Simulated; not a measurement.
**GeS2 monolayer (2H): modes against biaxial strain in the plane of the sheet**

Aim: how do the optical modes of GeS2 monolayer (2H) shift and split under this strain?

Method: DFT PBE, scalar-relativistic, plane waves, PAW; PAW set soft_1.

## Step 1: Starting point

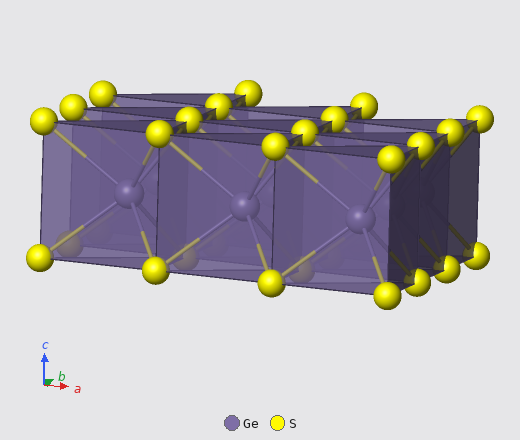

The cell as given, slightly off an axis (germanium purple, sulfur yellow). 3×3×1 cells are drawn. Some periodic images of atoms are drawn too.

The cell holds 3 atoms: 1 Ge and 2 S. Its edges and angles: a = 3.470 Å, b = 3.470 Å, c = 30.000 Å, α = 90.0°, β = 90.0°, γ = 120.0°. Vacuum lies along c. The height across the vacuum is the one that the program set for its solve, not the one typed.

## Step 2: Relaxation

The cell and atoms are relaxed, since residual forces and stress would shift the frequencies. The program lengthens the typed cell of 20.0 Å along the normal to 30.0 Å, as its cut-off of the electrostatics needs, and moves no atom.

input.yaml reads:

```yaml
crystal:
  lattice:
    - [3.47, 0.0, 0.0]
    - [-1.735, 3.00511, 0.0]
    - [0.0, 0.0, 20.0]
  atoms:
    - { symbol: Ge, position: [0.333333, 0.666667, 0.5] }
    - { symbol: S, position: [0.666667, 0.333333, 0.5775] }
    - { symbol: S, position: [0.666667, 0.333333, 0.4225] }
  periodic: [true, true, false]
kpoints:
  mp_grid: { grid: [15, 15, 1] }
hamiltonian:
  xc: pbe
  pseudopotentials: { kind: paw, paw: { folder: soft_1 } }
scf:
  occupations: { method: gaussian, width: 0.1 }
output:
  forces: true
  stress: true
  eigenvalues: true
  write_density: true
  write_potential: true
  elf: true
  volumetric_format: npy
relax:
  adjacent_minimum: "off"
  f_tol: 0.005
  max_steps: 80
  cell: { stress_2d_tol: 0.02 }
```

Command:

```
$ dft run input.yaml --threads 4 --pin off --max-ram 16384MiB --backend cpu --events-out ev --progress --plain --runs-dir out
```

Numbers of over 12 decimals in the logs are rounded to 6 here.

Log:

```text
Warning: crystal.periodic: the lattice vector that does not repeat stood 0.000° off the slab's normal, 20.000 Å along it as the deck builds it. The run solves the slab on a vector along the normal, 30.000 Å long, with every atom where it was (on the deck's vector they left 16.90 Å outside them, and the widest stretch free of ions among them is 1.55 Å). A fractional position that the run reports is one of the run's ce [...]
Warning: the atoms were moved onto the symmetric positions of the space group found under crystal.symmetry.tolerance 1.0e-5 (fractional; no operation is sought that the atoms, as they stand in a round, miss by more than twice it, and no atom is moved by as much as it), and the run uses the moved positions. Before a round's move an operation carried an atom to 4.63e-6 Å from where it should land, the largest such dist [...]
crystal.periodic: the lattice vector that does not repeat stood 0.000° off the slab's normal, 20.000 Å along it as the deck builds it. The run solves the slab on a vector along the normal, 30.000 Å long, with every atom where it was (on the deck's vector they left 16.90 Å outside them, and the widest stretch free of ions among them is 1.55 Å). A fractional position that the run reports is one of the run's cell, which [...]
Engine: dft, aarch64-unknown-linux-gnu
Pseudopotentials: kind: paw
Pseudopotential: Ge, paw, valence charge 14, recommended cutoff 420 eV (normal), soft_1/Ge.paw
Pseudopotential: S, paw, valence charge 6, recommended cutoff 420 eV (normal), soft_1/S.paw
Functional definition: PBE
  parameter kappa = 0.804
  parameter beta = 0.066725
  exchange = pbe_x(kappa = kappa, mu = beta*pi^2/3)
  correlation = pbe_c(beta = beta)
Crystal: 3 atoms, lattice volume = 312.832 Å³
Basis set: ecut = 420 eV, 6083 PW (Γ), exchange–correlation on 48×48×432 points (8 copies of the dense FFT grid, shifted against one another)
Bands: 17, of which v1, the nominal top of the filled ones, is band 13 counted from 1 (12 counted from 0)
Symmetry: 12 space group operations
Space group: P-6m2 (ITA 187), of the structure as read, at distance tolerance 6.8e-5 Å
k-points: 27 of 225 (time reversal used)
Non-local potential: Ge, projectors of the file, l = 0: 2, l = 1: 2, l = 2: 3, l = 3: 1
Non-local potential: S, projectors of the file, l = 0: 2, l = 1: 2, l = 2: 1
PAW form: soft (Blöchl's): semilocal exchange-correlation on the pseudo side does not see the compensation charge
PAW one-centre angular grid: Ge, 590 points (default); XC on 64 Gauss nodes
PAW one-centre angular grid: S, 110 points (default); XC on 64 Gauss nodes
Initial density: superposition of atomic densities (neutral atoms: chi_scale 0, normalization atom)
Initial wavefunctions: pseudopotential atomic-orbital guess
Functional: x = pbe(κ = 0.804, μ = 0.219515), c = pbe(β = 0.066725)
SCF iter   1: F=—  HF=-6098.987786 eV  |F-HF|=—  |Δ(HF+E_count)|=         —  Δρ=1.99e-2  dr2=1.62e0  ethr=3.10e-3  ⟨swp⟩=13.7  Hψ=4167  notcnv=0
preconditioner: auto → LDOS  [insulator: Δε(μ)=0.178 eV  Ē_g=9.449 eV  σ=0.100 eV  W_gap=0.79  n_scr=16 (ndim 8)  ℏωp=8.4 eV  f_vac=0.763  D(μ)=0.24/eV (n_scr^D=2)  ε∞_Penn≈1.8  β→1.0]
SCF iter   2: F=—  HF=-6099.309147 eV  |F-HF|=—  |Δ(HF+E_count)|=   3.21e-1  Δρ=1.83e-2  dr2=2.90e0  ethr=3.10e-3  ⟨swp⟩=5.1  Hψ=1514  notcnv=0
SCF iter   3: F=—  HF=-6098.577979 eV  |F-HF|=—  |Δ(HF+E_count)|=   7.31e-1  Δρ=2.41e-3  dr2=1.47e-2  ethr=3.10e-3  ⟨swp⟩=5.0  Hψ=1513  notcnv=0
SCF iter   4: F=—  HF=-6098.579942 eV  |F-HF|=—  |Δ(HF+E_count)|=   1.96e-3  Δρ=5.92e-4  dr2=2.66e-3  ethr=5.65e-5  ⟨swp⟩=2.7  Hψ=998  notcnv=0
SCF iter   5: F=—  HF=-6098.579320 eV  |F-HF|=—  |Δ(HF+E_count)|=   6.21e-4  Δρ=1.12e-4  dr2=2.95e-5  ethr=1.02e-5  ⟨swp⟩=2.6  Hψ=880  notcnv=0
SCF iter   6: F=—  HF=-6098.579422 eV  |F-HF|=—  |Δ(HF+E_count)|=   1.02e-4  Δρ=3.68e-5  dr2=3.37e-6  ethr=1.14e-7  ⟨swp⟩=4.0  Hψ=1145  notcnv=0
SCF iter   7: F=—  HF=-6098.579427 eV  |F-HF|=—  |Δ(HF+E_count)|=   4.45e-6  Δρ=8.60e-6  dr2=3.55e-7  ethr=1.30e-8  ⟨swp⟩=2.4  Hψ=868  notcnv=0
SCF iter   8: F=-6098.579427 eV  HF=-6098.579427 eV  |F-HF|=1.73e-7  |Δ(HF+E_count)|=   4.49e-7  Δρ=1.72e-6  dr2=7.09e-9  ethr=3.85e-10  ⟨swp⟩=21.2  Hψ=5733  notcnv=0
SCF 1 converged in 8 iterations: F = -6098.579427 eV  dr2 = 7.09e-9
  greatest PAW one-centre occupation: 0.999 electrons in one spin orbital (limit 2), on the Ge atom at site 0 (counted from 0), in its partial waves of l = 2
relax step   1: F+E_penalty+E_count = -6098.57942742 eV  Δ(F+E_penalty+E_count) = +0.000e0 eV  max|allowed force component| = 2.683e-1 eV/Å  Δτ_max = 0.0000 Å  P = -2.793 N/m  Ω = 312.832 Å³  fix = [c, alpha, beta]  reactions: c -0.000 N/m  (8 SCF iters, dr2 threshold 1.00e-7 eV, accepted)
Crystal: 3 atoms, lattice volume = 299.596 Å³
Basis set: ecut = 420 eV, 5909 PW (Γ), exchange–correlation on 48×48×432 points (8 copies of the dense FFT grid, shifted against one another)
Initial density: handed on by an earlier stage of this run
Initial wavefunctions: those handed on with the density
iter 1 solved again at ethr=1.85e-5 eV; its pass at ethr=3.10e-3 eV (dr2=4.81e-3 eV) is discarded
SCF iter   1: F=—  HF=-6098.626426 eV  |F-HF|=—  |Δ(HF+E_count)|=         —  Δρ=9.41e-4  dr2=5.89e-3  ethr=1.85e-5  ⟨swp⟩=3.7  Hψ=4314  notcnv=0
preconditioner: auto → LDOS  [metal: Δε(μ)=0.080 eV  Ē_g=9.385 eV  σ=0.100 eV  W_gap=0.38  n_scr=16 (ndim 8)  ℏωp=8.6 eV  f_vac=0.765  D(μ)=1.22/eV (n_scr^D=8)  β→1.0]
SCF iter   2: F=—  HF=-6098.626089 eV  |F-HF|=—  |Δ(HF+E_count)|=   3.38e-4  Δρ=7.51e-4  dr2=5.05e-3  ethr=1.85e-5  ⟨swp⟩=4.0  Hψ=1063  notcnv=0
SCF iter   3: F=—  HF=-6098.624934 eV  |F-HF|=—  |Δ(HF+E_count)|=   1.16e-3  Δρ=1.12e-4  dr2=9.66e-5  ethr=1.85e-5  ⟨swp⟩=3.0  Hψ=721  notcnv=0
SCF iter   4: F=—  HF=-6098.624968 eV  |F-HF|=—  |Δ(HF+E_count)|=   3.45e-5  Δρ=2.82e-5  dr2=2.13e-6  ethr=3.72e-7  ⟨swp⟩=3.7  Hψ=1103  notcnv=0
SCF iter   5: F=—  HF=-6098.624969 eV  |F-HF|=—  |Δ(HF+E_count)|=   4.89e-7  Δρ=1.14e-5  dr2=4.03e-7  ethr=1.15e-9  ⟨swp⟩=21.2  Hψ=6479  notcnv=0
SCF iter   6: F=-6098.624969 eV  HF=-6098.624969 eV  |F-HF|=1.37e-7  |Δ(HF+E_count)|=   7.21e-7  Δρ=2.81e-6  dr2=1.77e-8  ethr=1.15e-9  ⟨swp⟩=14.6  Hψ=4602  notcnv=0
SCF 2 converged in 6 iterations: F = -6098.624969 eV  dr2 = 1.77e-8
relax step   2: F+E_penalty+E_count = -6098.62496938 eV  Δ(F+E_penalty+E_count) = -4.554e-2 eV  max|allowed force component| = 2.652e-1 eV/Å  Δτ_max = 0.0023 Å  P = -0.491 N/m  Ω = 299.596 Å³  energy of the carried Pulay correction = +4.088e-4 eV  fix = [c, alpha, beta]  reactions: c -0.000 N/m  (6 SCF iters, dr2 threshold 3.00e-7 eV, accepted)
Crystal: 3 atoms, lattice volume = 297.209 Å³
Basis set: ecut = 420 eV, 5825 PW (Γ), exchange–correlation on 48×48×432 points (8 copies of the dense FFT grid, shifted against one another)
iter 1 solved again at ethr=4.10e-5 eV; its pass at ethr=3.10e-3 eV (dr2=1.07e-2 eV) is discarded
SCF iter   1: F=—  HF=-6098.592570 eV  |F-HF|=—  |Δ(HF+E_count)|=         —  Δρ=2.15e-3  dr2=1.02e-2  ethr=4.10e-5  ⟨swp⟩=3.1  Hψ=3961  notcnv=0
preconditioner: auto → LDOS  [metal: Δε(μ)=0.052 eV  Ē_g=9.659 eV  σ=0.100 eV  W_gap=0.27  n_scr=16 (ndim 8)  ℏωp=8.6 eV  f_vac=0.770  D(μ)=0.77/eV (n_scr^D=6)  β→1.0]
SCF iter   2: F=—  HF=-6098.590740 eV  |F-HF|=—  |Δ(HF+E_count)|=   1.83e-3  Δρ=6.95e-4  dr2=1.91e-3  ethr=3.91e-5  ⟨swp⟩=2.0  Hψ=674  notcnv=0
SCF iter   3: F=—  HF=-6098.590218 eV  |F-HF|=—  |Δ(HF+E_count)|=   5.22e-4  Δρ=1.59e-4  dr2=2.06e-4  ethr=7.36e-6  ⟨swp⟩=3.3  Hψ=880  notcnv=0
SCF iter   4: F=—  HF=-6098.590205 eV  |F-HF|=—  |Δ(HF+E_count)|=   1.38e-5  Δρ=3.86e-5  dr2=1.15e-5  ethr=7.94e-7  ⟨swp⟩=2.9  Hψ=771  notcnv=0
SCF iter   5: F=—  HF=-6098.590203 eV  |F-HF|=—  |Δ(HF+E_count)|=   1.56e-6  Δρ=9.03e-6  dr2=3.09e-7  ethr=4.44e-8  ⟨swp⟩=3.3  Hψ=916  notcnv=0
SCF iter   6: F=-6098.590203 eV  HF=-6098.590203 eV  |F-HF|=7.88e-8  |Δ(HF+E_count)|=   1.77e-7  Δρ=2.84e-6  dr2=2.24e-8  ethr=1.15e-9  ⟨swp⟩=20.0  Hψ=5610  notcnv=0
SCF 3 converged in 6 iterations: F = -6098.590203 eV  dr2 = 2.24e-8
relax step   3: F+E_penalty+E_count = -6098.59020332 eV  Δ(F+E_penalty+E_count) = +3.477e-2 eV  max|allowed force component| = 8.606e-1 eV/Å  Δτ_max = 0.0668 Å  P = +0.317 N/m  Ω = 297.209 Å³  energy of the carried Pulay correction = +4.844e-4 eV  fix = [c, alpha, beta]  (6 SCF iters, dr2 threshold 3.00e-7 eV, rejected (line search))
[...]
relax step   4: F+E_penalty+E_count = -6098.63073574 eV  Δ(F+E_penalty+E_count) = -5.766e-3 eV  max|allowed force component| = 3.584e-2 eV/Å  Δτ_max = 0.0152 Å  P = +0.028 N/m  Ω = 297.378 Å³  energy of the carried Pulay correction = +4.790e-4 eV  fix = [c, alpha, beta]  reactions: c +0.000 N/m  (10 SCF iters, accepted)
[...]
relax step   5: F+E_penalty+E_count = -6098.63082254 eV  Δ(F+E_penalty+E_count) = -8.680e-5 eV  max|allowed force component| = 6.415e-4 eV/Å  Δτ_max = 0.0025 Å  P = -0.001 N/m  Ω = 297.582 Å³  energy of the carried Pulay correction = +4.725e-4 eV  fix = [c, alpha, beta]  reactions: c -0.000 N/m  (4 SCF iters, dr2 threshold 8.03e-8 eV, accepted)
Initial wavefunctions: pseudopotential atomic-orbital guess (no wavefunctions were taken with the density)
iter 1 solved again at ethr=1.09e-6 eV; its pass at ethr=3.10e-3 eV (dr2=2.83e-4 eV) is discarded
SCF iter   1: F=—  HF=-6098.630350 eV  |F-HF|=—  |Δ(HF+E_count)|=         —  Δρ=1.44e-5  dr2=2.12e-7  ethr=1.09e-6  ⟨swp⟩=4.9  Hψ=5986  notcnv=0
eigensolver tolerance schedule: the retry pair's looser diagonalisation over-reported the residual by 1332.11 of it (diagonalisation noise at 0.88 of the residual, at the tolerance the schedule requests for it); recorded, not acted on — ethr = c·dr2/N_el stays at c = 1.0e-1
SCF iter   2: F=—  HF=-6098.630364 eV  |F-HF|=—  |Δ(HF+E_count)|=   1.43e-5  Δρ=6.36e-6  dr2=3.14e-7  ethr=8.17e-10  ⟨swp⟩=5.0  Hψ=1557  notcnv=0
SCF iter   3: F=—  HF=-6098.630364 eV  |F-HF|=—  |Δ(HF+E_count)|=   8.23e-8  Δρ=1.89e-6  dr2=1.67e-8  ethr=8.17e-10  ⟨swp⟩=2.6  Hψ=869  notcnv=0
SCF iter   4: F=—  HF=-6098.630364 eV  |F-HF|=—  |Δ(HF+E_count)|=   5.08e-9  Δρ=5.03e-7  dr2=2.04e-9  ethr=6.44e-11  ⟨swp⟩=3.0  Hψ=992  notcnv=0
SCF iter   5: F=—  HF=-6098.630364 eV  |F-HF|=—  |Δ(HF+E_count)|=   5.26e-9  Δρ=9.56e-8  dr2=1.51e-11  ethr=7.85e-12  ⟨swp⟩=3.2  Hψ=865  notcnv=0
SCF iter   6: F=-6098.630364 eV  HF=-6098.630364 eV  |F-HF|=2.91e-10  |Δ(HF+E_count)|=   1.15e-9  Δρ=2.12e-8  dr2=8.58e-13  ethr=1.00e-12  ⟨swp⟩=14.5  Hψ=4010  notcnv=0
SCF 6 converged in 6 iterations: F = -6098.630364 eV  dr2 = 8.58e-13
relax step   6: F+E_penalty+E_count = -6098.63036435 eV  Δ(F+E_penalty+E_count) = +4.582e-4 eV  max|allowed force component| = 9.895e-4 eV/Å  Δτ_max = 0.0000 Å  P = -0.002 N/m  Ω = 297.582 Å³  fix = [c, alpha, beta]  reactions: c -0.000 N/m  stress off target by 2.19e-3 N/m on what of the cell is left free  SCF on the basis re-selected at this cell (its energy is not comparable with the rows above)  (6 SCF iters)
basis re-selected at this cell: Δ(F+E_penalty+E_count) = +4.582e-4 eV, ΔP = -0.001 N/m vs the last step (what re-selecting the basis moved, of the pressure what is left beyond the Pulay correction that the steps carried, after the strain that the cell walked since its last selection, with what the two solves' SCF thresholds leave and, on support functions, any second-order correction that the steps lacked; it is no m [...]
SCF converged after 6 iterations
Free energy (F): -6098.630364 eV
Harris-Foulkes:  -6098.630364 eV  (|F-HF|=2.91e-10)
Internal energy: -6098.624925 eV  (E = F + TS)
E sigma→0 (E₀):  -6098.627645 eV
Entropy (-TS):   -0.005439 eV (-1.813 meV/atom)
Fermi energy:    -5.974376 eV
--- Per-component energies (eV) ---
  E_band       = -499.193833
  E_kinetic    = 301.590136
  E_local      = -40448.389988  (includes V_loc(G=0)·N_el)
  E_nonlocal   = 289.451326
  E_hartree    = 19950.752236
  E_xc         = -246.971395
  E_vxc        = -227.365650  (∫ρ·V_xc dr)
  E_paw        = -3233.424475  (= ΣΔE_a)
  E_vpaw       = -315.984187  (= ΣTr[D̂ρ^β])
  E_aug_tail   = 0.000016  (compensation charges beyond the density's cutoff)
  E_ewald      = 17288.367218
  E_smearing   = -0.005439  (= −TS)
  E_closure    = -0.000000  (closes the sum)
  Σ components = -6098.630364   (vs F -6098.630364, Δ=0.00e0)
--- Forces (eV/Å), atoms counted from 1 ---
  atom   1  Ge    -0.00000000     0.00000000     0.00000000
  atom   2  S      0.00000000     0.00000000     0.00098954
  atom   3  S      0.00000000     0.00000000    -0.00098954
  max |Σ_I F_I| component: 7.86e-17 eV/Å
--- 2D stress c σ (N/m, compression-positive) ---
       -0.002185       0.000000       0.000000
        0.000000      -0.002185       0.000000
        0.000000       0.000000       0.000000
  P = ½ c Tr σ = -0.0022 N/m
--- Band table (eV; the first three rows and the last of 27) ---
  k-point 0: bands = [... 9 lower, -6.9807, -6.9807, -5.8632, -5.8632, -5.0447, -1.7091, -1.7091, -1.1777]
  k-point 1: bands = [... 9 lower, -7.5368, -7.0925, -6.1749, -5.9150, -4.6866, -1.8771 (-1.8771°), -1.5774, -0.9458]
  k-point 2: bands = [... 9 lower, -8.0027, -7.3785, -6.8676, -6.0556, -4.3319, -2.1501, -1.2623, -0.5124]
  k-point 26: bands = [... 9 lower, -10.4705, -9.7673, -8.9382, -6.3408, -5.1439, -3.3947, 0.1104, 1.0132]
  ° read free of the cell's end (the report's vacuum.weakly_bound_levels)
--- Relaxed structure (5 steps of the walk, 4 accepted, 1 SCFs on fresh bases) ---
  F+E_penalty+E_count = -6098.63036435 eV   max|allowed force component| = 9.895e-4 eV/Å   (the final SCF, on the basis selected at the relaxed cell)
  cell:  # Å, volume = 297.5819 Å³
    - [3.384366, 0, 0.0]
    - [-1.692183, 2.930947, 0.0]
    - [0.0, 0.0, 30.0]
  atoms:
    - { symbol: Ge, position: [0.333333, 0.666667, 0.333333] }
    - { symbol: S, position: [0.666667, 0.333333, 0.384487] }
    - { symbol: S, position: [0.666667, 0.333333, 0.282180] }
```

It took 31 s on 4 threads of Arm Neoverse V1, shared host; peak memory 0.62 GiB; 2 min of CPU time.

Relaxation path:

```csv
step,energy less that of the first step (eV),largest force component (eV/Å),volume (Å³)
1,0.0000,0.2683,312.83
2,-0.0455,0.2652,299.60
3,-0.0108,0.8606,297.21
4,-0.0513,0.0358,297.38
5,-0.0514,0.0006,297.58
6*,-0.0509,0.0010,297.58
```

Relaxation steps marked * repeat the geometry before them on a plane-wave basis chosen anew for their cell, so energy and pressure can jump there. Relaxation step 3 was tried and not accepted.

The run keeps the 12 symmetry operations that it works with, so distortions that break them were not tested.

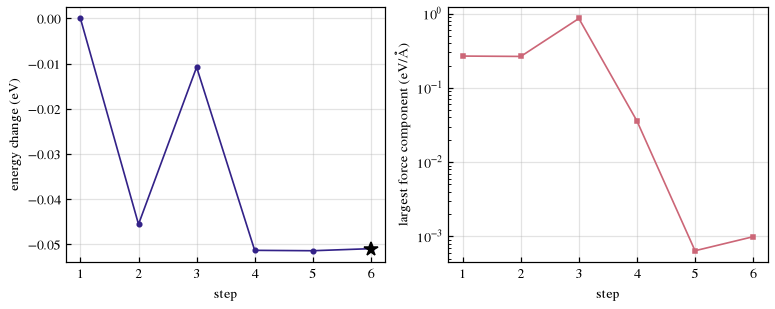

Energy and largest force along the relaxation. Stars mark steps on a basis chosen anew.

```csv
cell as run,before,after,change
a (Å),3.470,3.384,-2.5 %
b (Å),3.470,3.384,-2.5 %
```

The atoms that moved most (Å, along periodic axes as changes of fractional coordinates times the final cell, across vacuum about the mean position):

```csv
atom,dx,dy,dz,length
S2,0.000,0.000,-0.015,0.015
S3,0.000,0.000,0.015,0.015
```

The relaxed structure:

```cif
data_structure
_symmetry_space_group_name_H-M 'P 1'
_symmetry_Int_Tables_number 1
_cell_length_a 3.3844
_cell_length_b 3.3844
_cell_length_c 30.0000
_cell_angle_alpha 90.000
_cell_angle_beta 90.000
_cell_angle_gamma 120.000
_cell_volume 297.58
loop_
_atom_site_label
_atom_site_type_symbol
_atom_site_fract_x
_atom_site_fract_y
_atom_site_fract_z
_atom_site_occupancy
Ge1 Ge 0.33333 0.66667 0.33333 1
S2 S 0.66667 0.33333 0.38449 1
S3 S 0.66667 0.33333 0.28218 1
```

Numbers from this step:

```yaml
gap_on_the_k_mesh: 0 eV
area_per_atom: 3.306 Å²
```

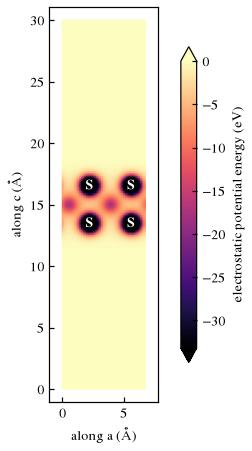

Electrostatic potential energy in the ac plane at fractional y = 0.333, with atoms of S within 0.2 Å of it. With pseudopotentials it is smooth inside the atoms' cores, unlike the true potential.

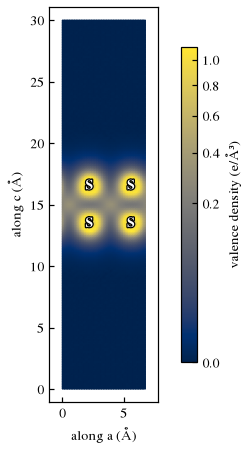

Valence density in the ac plane at fractional y = 0.333, with atoms of S within 0.2 Å of it. It is the smooth field of the valence electrons, not physical close to the nuclei. The colour scale is stretched toward low values.

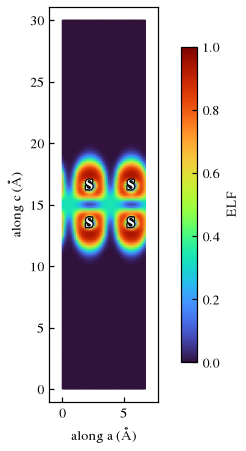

ELF in the ac plane at fractional y = 0.333, with atoms of S within 0.2 Å of it. It is the smooth field of the valence electrons, not physical close to the nuclei.

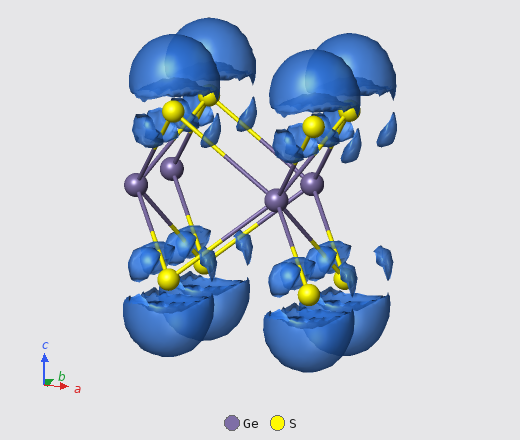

Surface of ELF = 0.85. 2×2×1 cells are drawn.

The relaxation ends with a largest force component of 9.9e-4 eV/Å.

[end of part 1 of 2]

[Logs are printed without paths, hosts, clocks, repeated set-up lines and the standing remarks that a program may print on its own settings, such as how far it seeks lower states.]

[Hosts, paths, dates, database ids (printed as entryN), source tags and the programs' standing remarks are cut or masked in the printed files.]
